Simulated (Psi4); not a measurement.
**ClF2Sb (SMILES [F][Sb]([F])[Cl]): PBE/def2-SVPD (core potential)**

What is the vertical ionisation energy of ClF2Sb at PBE/def2-SVPD (core potential)? 

Program for the calculation: Psi4 1.11.

**1. The structure to begin with**

The species is ClF2Sb (4 atoms), typed as a singlet with charge 0. SMILES: `[F][Sb]([F])[Cl]`. Geometry: relaxed at PBE0-D4/def2-TZVP.

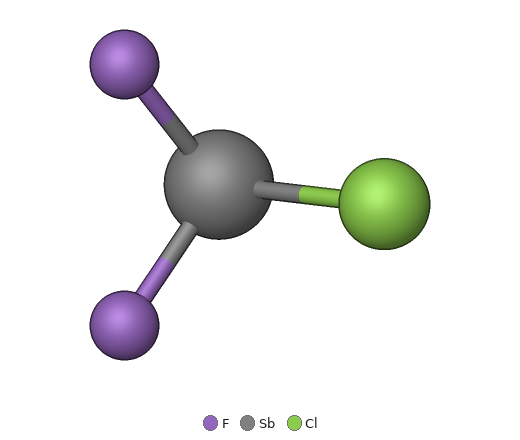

The structure, seen from a chosen angle (fluorine purple, antimony grey, chlorine green).

**2. Energy and gradient at PBE/def2-SVPD (core potential)**

Input file input.json:

```json
{
  "schema_name": "qcschema_input",
  "schema_version": 1,
  "molecule": {
    "schema_name": "qcschema_molecule",
    "schema_version": 2,
    "symbols": ["F", "Sb", "F", "Cl"],
    "geometry": [-1.45017583, -0.78140175, 2.67830884, 0.70562373, 1.16709485, 0.59507476, 2.73159911, -1.61760556, -0.36679584, -1.88197825, 1.11796198, -2.94476022],
    "molecular_charge": 0,
    "molecular_multiplicity": 1,
    "fix_symmetry": "c1",
    "fix_com": true,
    "fix_orientation": true
  },
  "driver": "gradient",
  "model": {
    "method": "pbe",
    "basis": "def2-SVPD"
  },
  "keywords": {
    "puream": true,
    "e_convergence": 1e-09,
    "d_convergence": 1e-08,
    "scf_type": "pk",
    "dft_radial_points": 99,
    "dft_spherical_points": 590,
    "scf_properties": ["MAYER_INDICES", "DIPOLE", "WIBERG_LOWDIN_INDICES"]
  }
}
```

Started as:

```bash
$ psi4 --qcschema input.json -n 1 --memory 1600MB
```

stdout, cut to the lines that bear on the results:

```text
[...]
    !!!  WARNING: ECP capability is in beta. Please check occupations closely.  !!!
[...]
  Running in c1 symmetry.
[...]
  Nuclear repulsion =  271.833201462830459
[...]
  Multiplicity = 1
[...]
  Nalpha       = 29
  Nbeta        = 29
[...]
   @RKS iter   2:  -898.57314501723476    6.26762e-01   1.46156e-02 DIIS/ADIIS
[...]
   @RKS iter  12:  -899.58188205285387   -1.33014e-11   2.59380e-08 DIIS
[...]
  @RKS Final Energy:  -899.58188205285865
[...]
    Number of basis functions: 105
[...]
  -Total Gradient:
     Atom            X                  Y                   Z
    ------   -----------------  -----------------  -----------------
       1        0.022023441298     0.020011489774    -0.021775056194
       2       -0.013424659556    -0.048146919986    -0.005197159774
       3       -0.021118335751     0.028628562101     0.009643620245
       4        0.012591214336    -0.000215623299     0.017350836165
[...]
```

The result, in JSON:

```text
{
 "driver": "gradient",
 "model": {
  "method": "pbe",
  "basis": "def2-SVPD"
 },
 "success": true,
 "return_result": [0.022023441297636982, 0.02001148977375914, -0.02177505619375631, -0.013424659555650809, -0.04814691998560963, -0.0051971597740852055, -0.02111833575113431, 0.028628562100838806, 0.009643620245296112, 0.01259121433582941, -0.00021562329924259237, 0.017350836165015177],
 "properties": {
  "calcinfo_nbasis": 105,
  "calcinfo_nmo": 105,
  "calcinfo_nalpha": 29,
  "calcinfo_nbeta": 29,
  "calcinfo_natom": 4,
  "nuclear_repulsion_energy": 271.83320146283046,
  "return_energy": -899.5818820528586,
  "return_gradient": [0.022023441297636982, 0.02001148977375914, -0.02177505619375631, -0.013424659555650809, -0.04814691998560963, -0.0051971597740852055, -0.02111833575113431, 0.028628562100838806, 0.009643620245296112, 0.01259121433582941, -0.00021562329924259237, 0.017350836165015177],
  "scf_one_electron_energy": -1874.9764149784833,
  "scf_two_electron_energy": 771.7556688644682,
  "scf_xc_energy": -68.19433740167402,
  "scf_dipole_moment": [0.4599541309665369, 1.1509522125337064, 0.31564017024480506],
  "scf_total_energy": -899.5818820528586,
  "scf_total_gradient": [0.022023441297636982, 0.02001148977375914, -0.02177505619375631, -0.013424659555650809, -0.04814691998560963, -0.0051971597740852055, -0.02111833575113431, 0.028628562100838806, 0.009643620245296112, 0.01259121433582941, -0.00021562329924259237, 0.017350836165015177],
  "scf_iterations": 13
 }
}
```

Run time: 14 s. Hardware: 1 thread of Intel Xeon 6975P-C (Granite Rapids), shared host; peak memory 0.63 GiB.

**3. The doublet cation at the same level**

Input file input.inp:

```
memory 1600 MB

molecule {
  1 2
  F
  Sb 1 r2
  F 2 r3 1 a3
  Cl 2 r4 1 a4 3 d4

  r2 = 1.892056
  r3 = 1.892083
  a3 = 94.24103
  r4 = 2.32046
  a4 = 96.22553
  d4 = 96.74819
  symmetry c1
}

set globals {
  basis                def2-SVPD
  reference            uks
  puream               true
  e_convergence        1e-09
  d_convergence        1e-08
  scf_type             pk
  dft_radial_points    99
  dft_spherical_points 590
  maxiter              200
}

energy_value, wavefunction = gradient("pbe", return_wfn=True)
oeprop(wavefunction, "DIPOLE", "MAYER_INDICES", "QUADRUPOLE", title="PBE")
```

Started as:

```bash
$ psi4 input.inp input.out -n 1
```

input.out, cut to the lines that bear on the results:

```text
[...]
    !!!  WARNING: ECP capability is in beta. Please check occupations closely.  !!!
[...]
  Running in c1 symmetry.
[...]
  Nuclear repulsion =  271.833225810931481
[...]
  Multiplicity = 2
[...]
  Nalpha       = 29
  Nbeta        = 28
[...]
   @UKS iter   3:  -898.79076686744088   -2.28071e+00   7.35939e-03 ADIIS/DIIS
[...]
   @UKS iter  15:  -899.16934539532144   -8.45830e-11   3.28900e-08 DIIS
[...]
   @S^2 Observed:                7.527032692E-01
[...]
```

Wall time 21 s (1 thread of Intel Xeon 6975P-C (Granite Rapids), shared host); peak memory 0.63 GiB.

**4. Outcome**

At PBE/def2-SVPD (core potential):

| quantity | value |
| --- | --- |
| singlet ClF2Sb: total energy | -899.58188 Eh |
| singlet ClF2Sb: dipole moment | 3.25 D |
| singlet ClF2Sb: HOMO energy | -8.05 eV |
| singlet ClF2Sb: LUMO energy | -2.69 eV |
| singlet ClF2Sb: HOMO–LUMO gap | 5.36 eV |
| singlet ClF2Sb: largest force on an atom | 2.584 eV/Å |
| doublet cation: total energy | -899.16935 Eh |
| doublet cation: HOMO energy (highest over α and β) | -14.88 eV |
| doublet cation: LUMO energy (lowest over α and β) | -14.42 eV |
| doublet cation: ⟨S²⟩ | 0.753 |
| doublet cation: largest force on an atom | 1.024 eV/Å |
| vertical ionisation energy (to the doublet cation) | 11.226 eV |

Removing an electron at fixed nuclei costs 11.23 eV (259 kcal/mol). The largest force (singlet ClF2Sb) is 2.58 eV/Å: the shape isn't a stationary point for this species at this level. −ε(HOMO) before ionisation, 8.05 eV, is 3.17 eV below this ionisation energy.
